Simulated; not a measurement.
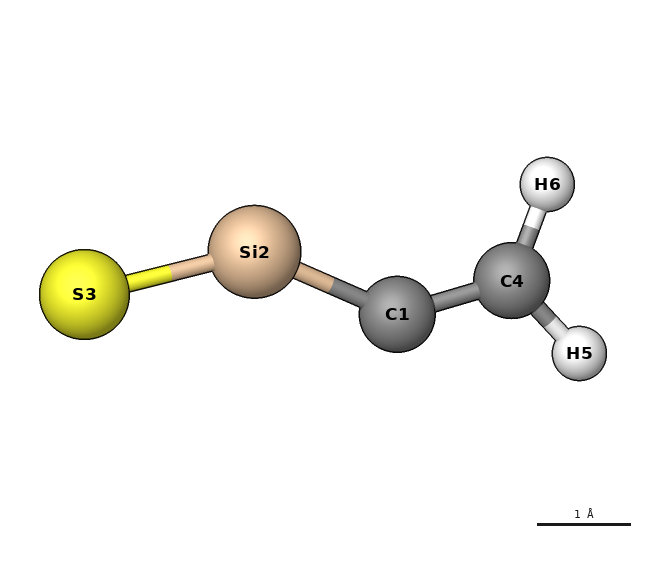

Orthographic view with a scale bar. Computed geometry: PBE-D4/def2-SVP optimisation. No frequency run is at hand to confirm it as a minimum.

Write Cartesian coordinates in Å in the frame of the picture: x to the right, y up, z towards the viewer, origin at the mean of the atomic positions.

```xyz
6
C2H2SSi
C    0.02  -0.37  -0.03
Si  -1.53   0.30   0.49
S   -3.36  -0.16   1.02
C    1.25  -0.01  -0.39
H    1.98  -0.79  -0.67
H    1.64   1.03  -0.43
```

Run time: the calculation behind this (6 atoms in its input) took 8 s of wall time on 2 threads of Arm Neoverse V1. The host was shared, so the time is rough. The program was a development build.
